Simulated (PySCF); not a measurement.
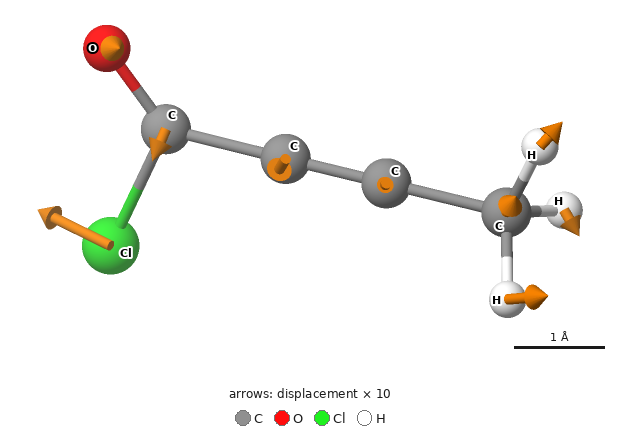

This is a relaxation of C4H3ClO. The starting structure is drawn; orange arrows show the displacements, 10 times their true length. The two geometries are superimposed by the best rigid fit.

A ball-and-stick model, seen at a tilt.

The start comes from GFN2-xTB. Its atoms were then displaced at random by about 0.01 Å.

These are results of PBE0-D3(BJ)/def2-SVP geometry optimisation, gas phase (PySCF 2.14.0, density-fitted response routines), not measurements. 

What did the optimiser do to the structure, and how much energy did it gain?

Answer. Over 6 geometry steps the energy falls by 2.19 kcal/mol. The largest move after the best rigid fit is that of the Cl atom, 0.11 Å. Largest moves by element: Cl 0.11 Å, H 0.06 Å, C 0.05 Å, O 0.04 Å. Among the contacts that change: C–H 1.075 → 1.101 Å, C–O 1.165 → 1.187 Å, C–C 1.427 → 1.447 Å, C–C 1.447 → 1.432 Å. Among the angles between lasting bonds that change: H–C–H 111.0° → 107.7°, C–C–Cl 108.8° → 111.4°, C–C–H 108.9° → 111.3°.

Timing: the PBE0-D3(BJ)/def2-SVP geometry optimisation behind this (9 atoms in its input) took 33 s of wall time on one thread of Intel Xeon Platinum 8259CL, with a peak memory of 0.43 GiB. The host was shared with other jobs, which can slow a run.
